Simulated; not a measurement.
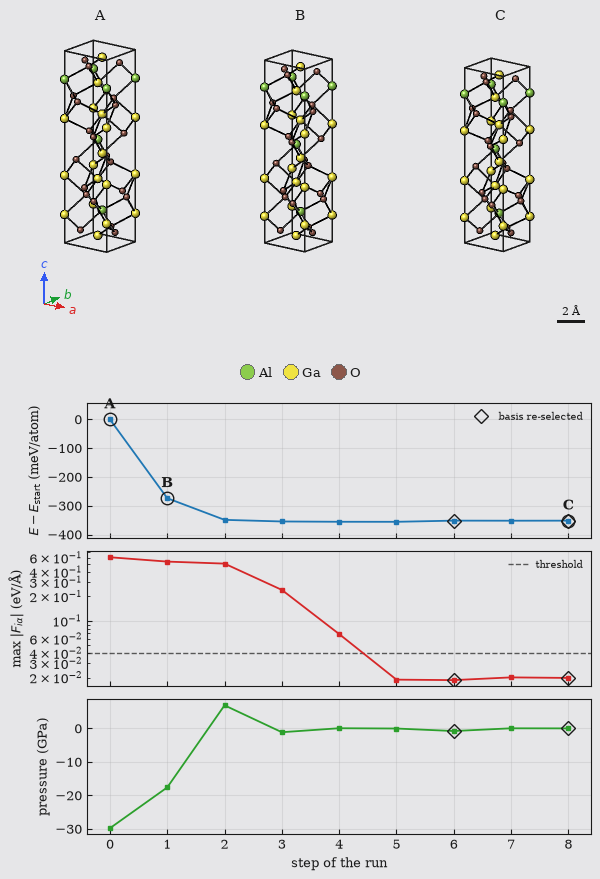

Frames of a relaxation of solid AlGa$_{3}$O$_{6}$ (a generated structure, set up in R3) (coarse preliminary run), marked on the history of the run. A ball-and-stick model of the conventional cell (3 times the calculation's cell), seen slightly off an axis. Lengths and directions refer to the drawn axes.

Level of theory: DFT PBE, scalar-relativistic, plane waves, PAW.

Input file:
```yaml
crystal:
  lattice:
    - [2.71125868, 1.56534593, 4.93427634]
    - [-2.71125868, 1.56534593, 4.93427634]
    - [0.0, -3.13069186, 4.93427634]
  atoms:
    - { symbol: Al, position: [0.85216001, 0.85216001, 0.85216001] }
    - { symbol: Ga, position: [0.64783999, 0.64783999, 0.64783999] }
    - { symbol: Ga, position: [0.14783999, 0.14783999, 0.14783999] }
    - { symbol: Ga, position: [0.35216001, 0.35216001, 0.35216001] }
    - { symbol: O, position: [0.05668002, 0.44331998, 0.75] }
    - { symbol: O, position: [0.75, 0.05668002, 0.44331998] }
    - { symbol: O, position: [0.44331998, 0.75, 0.05668002] }
    - { symbol: O, position: [0.94331998, 0.55668002, 0.25] }
    - { symbol: O, position: [0.25, 0.94331998, 0.55668002] }
    - { symbol: O, position: [0.55668002, 0.25, 0.94331998] }
basis:
  ecutwfc: 420
kpoints:
  mp_grid: { grid: [6, 6, 6] }
hamiltonian:
  xc: pbe
scf:
  occupations: { method: gaussian, width: 0.1 }
  lower_state_search: "off"
output:
  forces: true
  stress: true
  eigenvalues: true
relax:
  adjacent_minimum: "off"
  f_tol: 0.04
  max_steps: 70
  cell: { stress_tol: 0.4 }
```

Launched with:
```bash
dft run input.yaml --threads 4 --pin off --max-ram 8192MiB --backend cpu --events-out ev --progress --plain --runs-dir out
```

Question: What happens along the run?

Answer: The atom that moves furthest relative to the cell is Ga2 (0.098 Å along −c). By element the largest moves are Ga 0.098 Å, O 0.065 Å, Al 0.024 Å. The drawn cell changes as follows: a = b 5.423 → 4.995 Å (−7.9 %), c 14.803 → 13.494 Å (−8.8 %); the volume changes by −22.7 %. Among the contacts that change: Al1–O5 2.248 → 1.987 Å, Al1–O10 2.112 → 1.897 Å, Ga2–O10 2.112 → 1.941 Å, Ga4–O5 2.112 → 1.946 Å. Among the angles between lasting bonds that change: O5–Ga2–O9 164.3° → 157.9°, O5–Ga2–O6 79.7° → 74.7°, Ga2–O10–Ga3 132.2° → 127.3°. The space group stays R3 (No. 146). After 6 accepted moves (8 points after the start) the energy has fallen by 352 meV per atom. The largest force component goes from 0.61 to 0.02 eV/Å. The pressure goes from −29.76 to 0.03 GPa. At 2 points the geometry stayed and the basis and grid were re-selected for the new cell (energy shift of 4.1 meV per atom at most each time). Energy changes below include the shifts from bases selected anew. From step 0 to 1: O atoms move most (0.05 Å), volume −13.2 %, energy −274 meV per atom. From step 1 to 8: Ga2 moves most (0.06 Å), volume −10.8 %, energy −78.0 meV per atom.

```
step  E − E(0), meV/atom  largest force component, eV/Å  pressure, GPa  volume, Å³/atom                      note
   0                0.00                         0.6080         -29.76           12.565                          
   1             -273.54                         0.5375         -17.58           10.901                          
   2             -348.75                         0.5077           6.92            9.455                          
   3             -354.39                         0.2407          -1.11            9.813                          
   4             -355.42                         0.0688           0.08            9.751                          
   5             -355.55                         0.0188          -0.01            9.756                          
   6             -351.46                         0.0186          -0.76            9.756  same geometry, new basis
   7             -351.74                         0.0201           0.06            9.719                          
   8             -351.56                         0.0198           0.03            9.719  same geometry, new basis
```

The PBE cell relaxation behind this (10 atoms in its input) took 50 s of wall time on 4 threads of Intel Xeon at 2.7 GHz, with a peak memory of 0.6 GiB. The host was shared, so the time is rough. The program was a development build.
